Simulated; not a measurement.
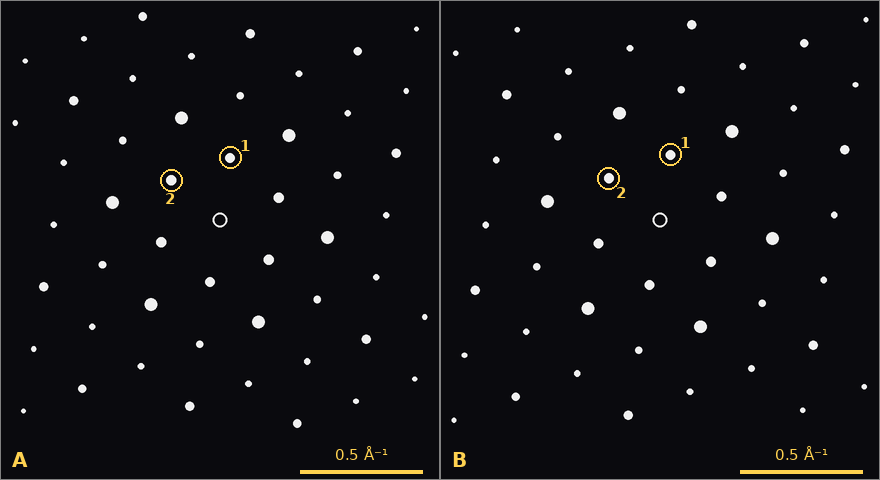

Kinematic electron diffraction patterns (200 kV, B = 0.5 Å², same scale) along [001] of the run's own cell, for the start and the end of one relaxation of Ba2F3 with the program, DFT PBE, scalar-relativistic, plane waves, PAW. k mesh 12×12×6. The start is a generated model structure, and the relaxation ends in the nearest stationary point of its symmetry, not necessarily the ground state. Spot 1 is -1 0 0 and spot 2 is 0 -1 0 in both.

Start structure:

```
Ba F
1.0
     4.26827    0.00000    0.00000
    -2.13414    3.69643    0.00000
     0.00000    0.00000    6.64074
Ba F
2 3
Direct
  0.33333 0.66667 0.24500
  0.66667 0.33333 0.75500
  0.00000 0.00000 0.00000
  0.33333 0.66667 0.64500
  0.66667 0.33333 0.35500
```

**Which pattern belongs to the start structure, and which to the relaxed one?**

B is the start: its cell gives d(1) = 3.696 Å, d(2) = 3.696 Å and an angle of 60.0°. A is the relaxed structure, with d(1) = 3.877 Å (+4.9 %), d(2) = 3.877 Å (+4.9 %) and 60.0°.

**What did the relaxation do to the structure and the energy?**

The volume changed by +29.5 % to 27.13 Å³ an atom; with the mean shift removed, the atoms moved by up to 1.54 Å relative to the cell (F most); the space group stayed P-3m1 (No. 164); the free energy fell by 140 meV an atom. Relaxed cell: a = 4.476 Å, b = 4.476 Å, c = 7.818 Å, α = 90.00°, β = 90.00°, γ = 120.00°.

The PBE cell relaxation behind this (5 atoms in its input) took 11 min of wall time on one thread of Arm Neoverse V2, with a peak memory of 0.56 GiB. Command: `dft run input.yaml --threads 1 --pin off --max-ram 2560MiB --backend cpu --events-out ev --progress --plain --runs-dir out`. The host was shared, so the time is rough. The program was a development build.
